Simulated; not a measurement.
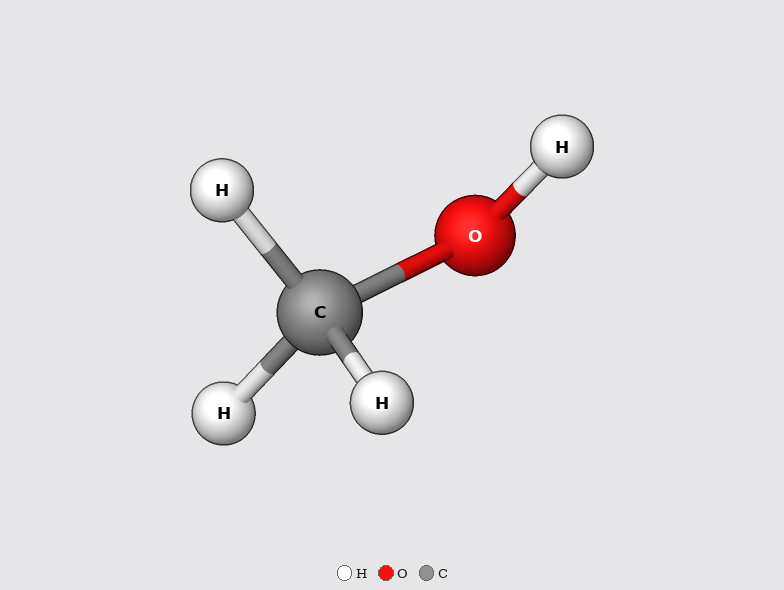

Sticks follow a distance rule. Harmonic vibrations computed with RKS PBE0-D4/def2-TZVP at a stationary point of the same level.

**Minimum or transition state?**

A minimum: no imaginary frequency, and the lowest mode lies at 307 cm⁻¹.

**How many vibrational modes are there, and where do they lie?**

12 modes: 307, 1064, 1107, 1174, 1374, 1477, 1490, 1506, 3005, 3057, 3131, 3879 cm⁻¹.

Cost: the PBE0-D4/def2-TZVP vibrational analysis behind this (6 atoms in its input) needed 6 s of wall time on 8 threads of AMD EPYC 7B13. The host was shared, so the time is rough. The program was a development build.
